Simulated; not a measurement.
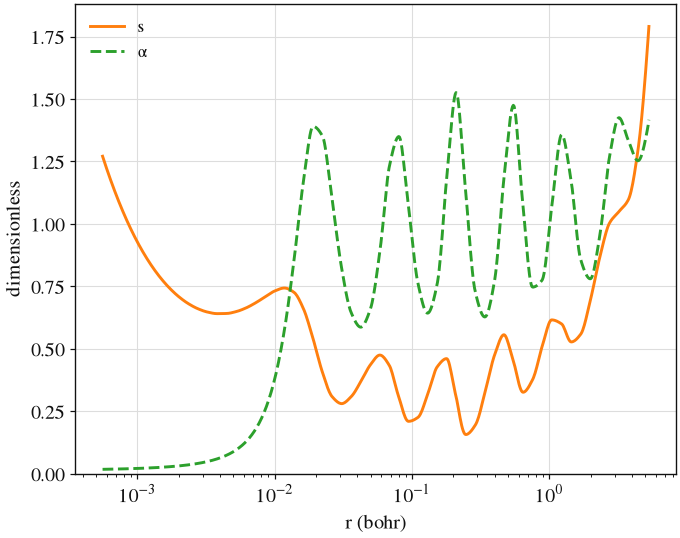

System: the neutral thorium atom, configuration [Rn] 5f1 6d2 7s1 (high spin). Level of theory: scalar-relativistic Kohn-Sham, PBE, spin-polarised, spherical densities, finite nucleus. Computed with the in-house radial solver.

The plot shows the reduced density gradient s and the kinetic indicator α = (τ − τW)/τunif, the ingredients of GGAs and meta-GGAs.

Read the plot.

s starts near 1.27 at the inner end, has maxima between the shells at r = 0.012 bohr (0.74), 0.059 bohr (0.48), 0.18 bohr (0.46), 0.47 bohr (0.56) and 1.0 bohr (0.62), and grows in the tail, to 1.8 at 5.3 bohr. α peaks at r = 0.019 bohr (1.4), 0.080 bohr (1.3), 0.21 bohr (1.5), 0.55 bohr (1.5), 1.2 bohr (1.4) and 3.2 bohr (1.4), where shells overlap, and is small where one s orbital dominates. In the tail α rises again, to 1.4 at the end, as it does where the highest occupied level has l > 0.

The run behind this took 0.32 s of wall time on one thread of Arm Neoverse V2. The host was shared with other jobs.
